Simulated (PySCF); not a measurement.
HCN···H$_{2}$O

The calculation's input:

```
{"job": {"kind": "inter", "xc": "wB97M-D3(BJ)", "basis": "def2-TZVPD", "pairs": false}, "charge": 0, "multiplicity": 1, "parts": [{"atoms": "0-2", "charge": 0, "multiplicity": 1}, {"atoms": "3-5", "charge": 0, "multiplicity": 1}]}
C      0.151389    -0.046188    -0.034113
N      1.254695     0.169313    -0.259452
H     -0.886799    -0.243982     0.180902
O     -2.835519    -0.565144     0.592841
H     -3.196679    -0.763477     1.460404
H     -3.583295    -0.284378     0.059653
```

Launched as:

```sh
OMP_NUM_THREADS=1 python cluster_run.py task.json out
```

Geometry: PBE0-D3(BJ)/def2-TZVPD.

Computed with wB97M-D3(BJ)/def2-TZVPD, SCF density, gas phase in PySCF 2.14.0.

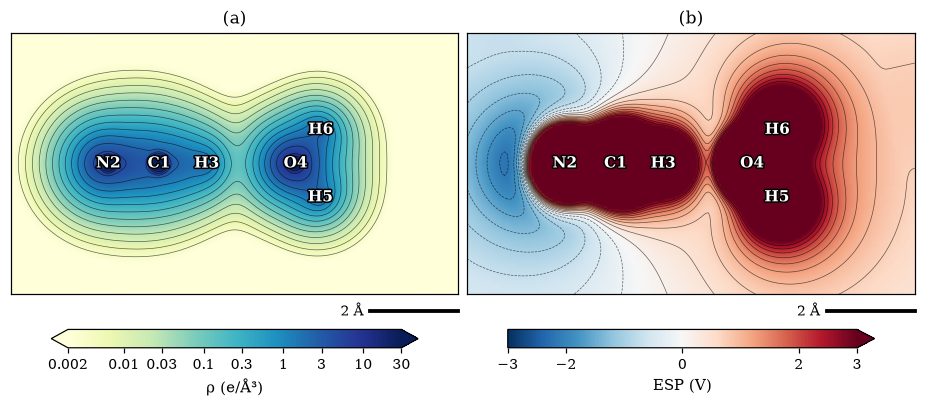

Figure 1. (a) electron density; (b) molecular electrostatic potential on the molecular plane.

Read the bonding off the picture.

- The section cuts through C, N, H and O sites.
- O4···H3 (2.02 Å): the density falls to about 0.13 e/Å³ on the way.
- C–N (1.15 Å): the density is about 3.8 e/Å³ at the midpoint.
- O–H (0.96 Å): ρ is about 3.8 e/Å³ halfway.
- C–H (1.08 Å): the density is about 2.1 e/Å³ at the midpoint.
- Outside the dense part of the complex the potential is most negative (−2.2 V) near N2.

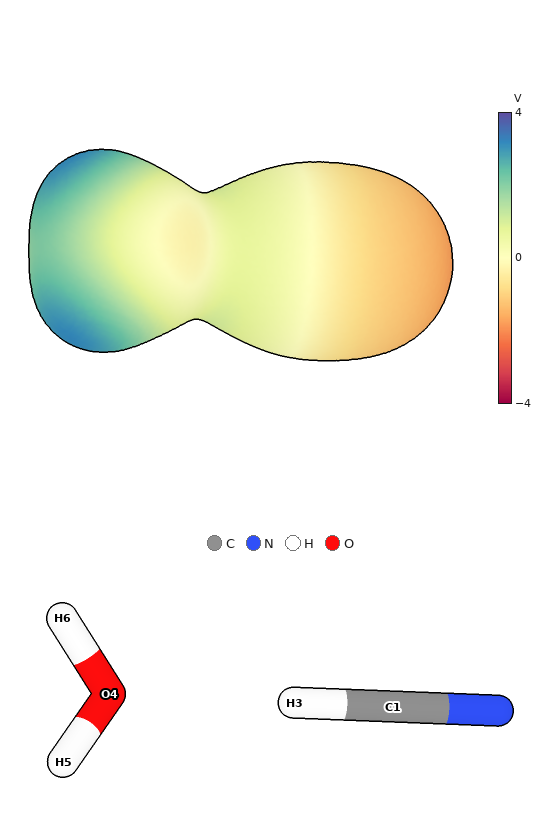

Figure 2. The electrostatic potential painted on the density surface at 0.002 e/bohr³, seen at a tilt; red is negative and blue positive. The bare structure is drawn below in the same view.

Which sites attract a positive test charge, and which a negative one?

A positive charge is drawn to the negative regions and a negative charge to the positive ones. The most negative region (about −1.9 V, or −44 kcal/mol for a unit charge) lies over N2, the most positive (about +3.1 V, or +71 kcal/mol for a unit charge) over H5 and H6. N2 is a likely acceptor of a hydrogen bond.

What dipole moment does the calculation give?

Its dipole moment is 5.66 D.

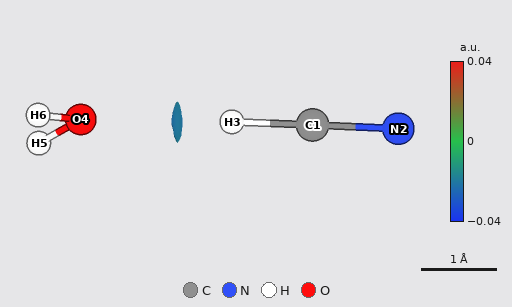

Figure 3. Non-covalent interaction (NCI) plot: the surface where the reduced density gradient is 0.4, for densities under 0.05 a.u., coloured by sign(λ₂)ρ; seen from one side.

Which non-covalent interactions does the plot reveal?

H3···O4 (2.0 Å): an attractive contact (blue).

Time and hardware: the PySCF run behind this (6 atoms in its input) needed 22 s (wall time) on one thread of Arm Neoverse N1, with a peak memory of 0.54 GiB. The host was shared with other jobs, which can slow a run.
